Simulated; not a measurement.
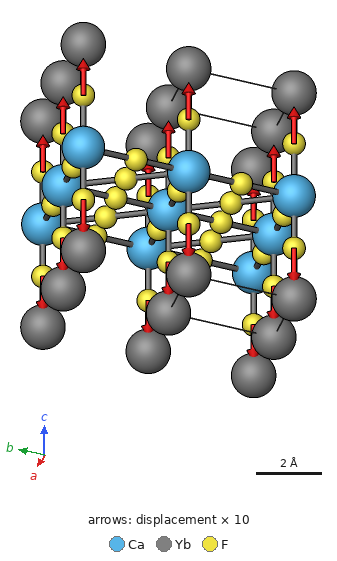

This is a relaxation of a crystal of CaYbF5 (a generated structure, set up in P6/mmm) (coarse preliminary run). The starting structure is drawn; red arrows show the displacements (the part carried along by the change of the cell is left out), magnified 10 times.

The picture is a ball-and-stick view of the cell of the calculation, repeated 2 × 2 × 1 with one cell outlined, seen from a free direction.

Level of theory: DFT PBE, scalar-relativistic, plane waves, PAW. Settings: plane-wave cutoff 420 eV; k-point mesh 6 × 6 × 4; occupations gaussian; smearing width 0.1 eV; collinear spin; cell and atoms relaxed; force threshold 0.04 eV/Å; at most 70 steps.

Question: Atoms of which element are displaced furthest, and by how much?

Answer: Fluorine: up to 0.12 Å, against 0.00 Å for ytterbium.

Question: Describe the change and its energy.

Answer: The largest moves relative to the cell, 0.12 Å, are those of F atoms. Yb and Ca stay in place. The drawn cell changes as follows: a = b 4.187 → 4.752 Å (+13.5 %), c 6.675 → 8.823 Å (+32.2 %); the volume changes by +70.3 %. Some distances before and after: Ca–Yb 3.337 → 4.412 Å, Ca–F 1.694 → 2.362 Å, F–Yb 1.643 → 2.050 Å, Ca–F 2.093 → 2.376 Å. The space group stays P6/mmm (No. 191). Over 13 accepted moves (16 points after the start) the energy falls by 1894 meV per atom. Largest force component: 3.8 eV/Å at the start, 0.0053 eV/Å at the end. Pressure: 76.57 GPa at the start and 0.02 GPa at the end. The SCF was repeated 3 times at an unchanged geometry on a basis and grid sized afresh for the cell, which shifted the energy by 189 meV per atom at most. The run may lie on a higher electronic state than the lowest, so the end point isn't shown to be the ground-state structure. Cost: 8.2 min on 1 thread of Arm Neoverse V2, with other jobs on the host, peak memory 0.57 GiB.

Limits of the set-up: 4f states are treated without a Hubbard U.
